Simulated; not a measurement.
C3H4F2 (SMILES CC(F)=CF)

Input file:

```
crystal:
  periodic: [false, false, false]
  atoms:
    - { symbol: C, position_ang: [-0.0658, -0.9485, -0.6915] }
    - { symbol: C, position_ang: [0.4945, 0.1882, 0.101] }
    - { symbol: F, position_ang: [1.8113, 0.3261, 0.0584] }
    - { symbol: C, position_ang: [-0.1196, 1.0599, 0.8474] }
    - { symbol: F, position_ang: [-1.5327, 0.9977, 0.9331] }
    - { symbol: H, position_ang: [-1.2049, -0.9121, -0.6142] }
    - { symbol: H, position_ang: [0.3035, -1.8687, -0.37] }
    - { symbol: H, position_ang: [0.1758, -0.7561, -1.7668] }
    - { symbol: H, position_ang: [0.2264, 1.8672, 1.4855] }
basis:
  gaussian: { orbitals: def2-SVP }
hamiltonian:
  xc: pbe
  dispersion: d4
relax:
  f_tol: 0.015
  max_steps: 40
output:
  orbitals: {}
```

Run with:

```sh
dft run input.yaml --threads 1 --pin off --max-ram 2048MiB --backend cpu --events-out ev --progress --plain --runs-dir out
```

The fields are those of the relaxed geometry.

All numbers below come from RKS PBE-D4/def2-SVP.

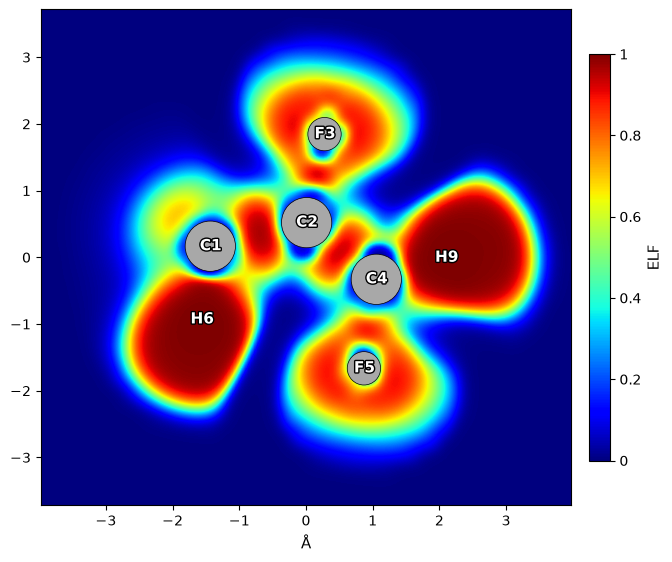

Figure 1. ELF on the plane of atoms C1, C2 and C4. Grey discs cover the atomic cores.

**Interpret the plot.**

- Atoms in the plane: C, F and H.
- C–C (1.35 Å): the ELF peaks at about 0.90 between the atoms, as expected for localised, covalent bonding.
- C–F (1.35 Å): the ELF peaks at about 0.90 between the atoms: a shared but strongly polarised pair.
- C–H (1.10 Å): the ELF climbs to about 1 towards the hydrogen, as it does in any bond to H (a covalent bond by its length).
- C–C (1.49 Å): the ELF peaks at about 0.95 between the atoms: localised, covalent bonding.
- The ELF also peaks beside F5 and F3, away from the bonds: lone-pair regions.

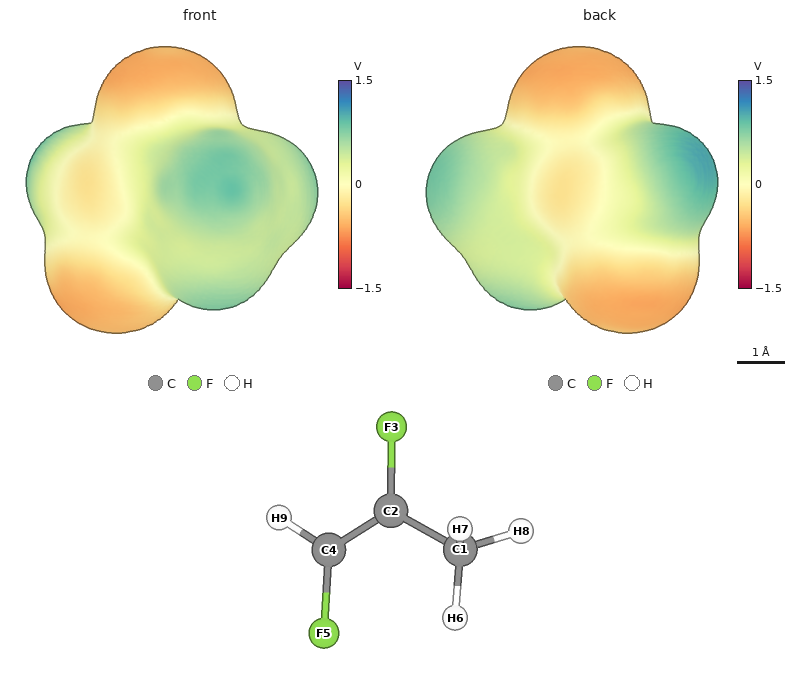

Figure 2. The electrostatic potential painted on the density surface at 0.002 e/bohr³, seen from the front and from behind; red is negative and blue positive. The bare structure is drawn below in the same view.

**Where is the surface potential most negative and most positive?**

The most negative region (about −0.6 V) lies over F3 and F5, the most positive (about +1.0 V) over H9.

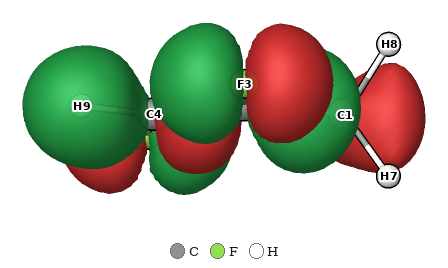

Figure 3. The HOMO−1 at ±0.1 Å⁻³ᐟ² (green and red are the two phases), seen from one side.

**What is the character of this orbital?**

By Hirshfeld shares it lies mainly on F3 (about 30 %), F5 (about 25 %), C2 (about 10 %), C4 (about 10 %), C1 (about 10 %) and H9 (about 5 %). Its energy is −8.31 eV.

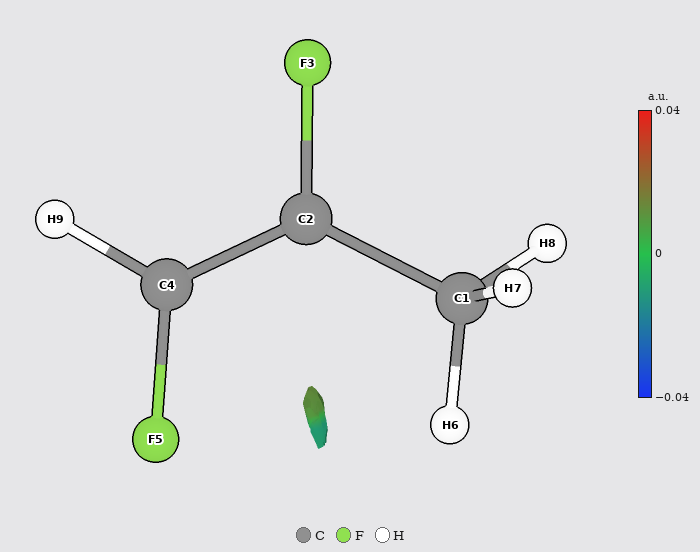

Figure 4. Non-covalent interaction (NCI) plot: the surface where the reduced density gradient is 0.5, for densities under 0.05 a.u., coloured by sign(λ₂)ρ; seen at a tilt.

**Identify the weak interactions.**

Near H6, F5 and C1: mostly steric crowding (olive to red).

Time and hardware: the PBE-D4/def2-SVP relaxation behind this (9 atoms in its input) needed 32 s of wall time on one thread of Arm Neoverse N1, with a peak memory of 0.11 GiB. The host was shared, and the program was a development build.
